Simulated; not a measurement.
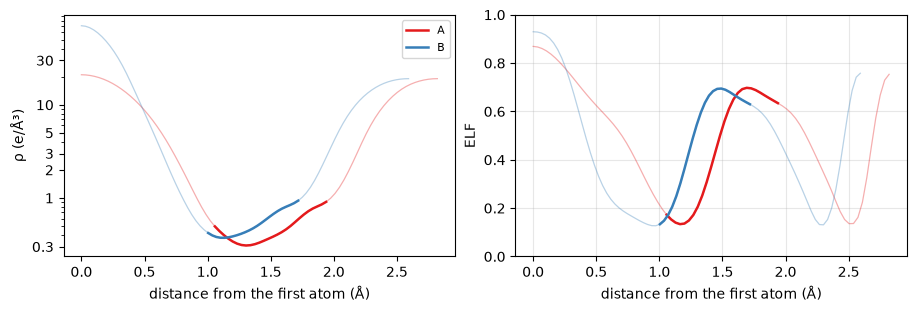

CuAgI2. Valence pseudo-density and ELF along straight lines between neighbouring atoms. Thin, pale parts lie inside the atomic spheres.

Space group I-42d; a cell that goes back to a database of computed crystals (as listed there, or changed since), not necessarily the ambient phase; started from the ZnSiP2-122 prototype, which need not be the ambient phase; computed without spin polarisation.

Computed with DFT, r2SCAN+rVV10, plane waves, PAW.

In a PAW calculation such maps are meaningful between the atoms, not at the nuclei.

**Which curve belongs to which contact (Ag–I and Cu–I)? The first atom named is at distance zero.**

Curve A: Ag–I (2.82 Å): the density is about 0.33 e/Å³ at the midpoint; the ELF is about 0.35 at the midpoint and 0.15 at its lowest between the atoms. Curve B: Cu–I (2.59 Å): ρ is about 0.43 e/Å³ halfway, with its minimum of 0.37 e/Å³ about 1.1 Å from Cu; the ELF is about 0.55 at the midpoint.

The r2SCAN+rVV10 single point behind this (8 atoms in its input) took 61 s on 4 threads of Arm Neoverse V1, with a peak memory of 1.9 GiB. Command: `dft run input.yaml --threads 4 --pin off --max-ram 4608MiB --backend cpu --events-out ev --progress --plain --runs-dir out`. The host was shared, and the program was a development build.
